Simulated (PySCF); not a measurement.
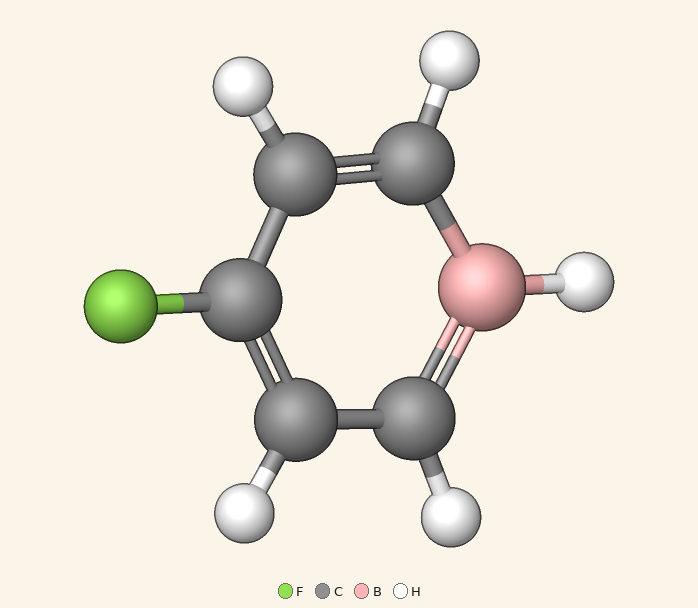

Charge −1, singlet. Computed geometry: GFN2-xTB optimisation. No frequency run is at hand to confirm it as a minimum. Properties computed with B3LYP/def2-SVPD, gas phase (PySCF 2.14.0).

What does the calculation give?

The species is C₅H₅BF⁻ (`Fc1cc[bH-]cc1`).
- HOMO energy (Kohn–Sham orbital): −0.49 eV
- mean static polarisability: 86.3 bohr³

The geometry is semi-empirical. Around B such bond lengths and angles can be off by a tenth of an ångström or more and by several degrees, and values that hang on the shape move with them.

The TDDFT B3LYP/def2-SVPD run behind this (12 atoms in its input) took 24 s on one thread (processor not recorded).
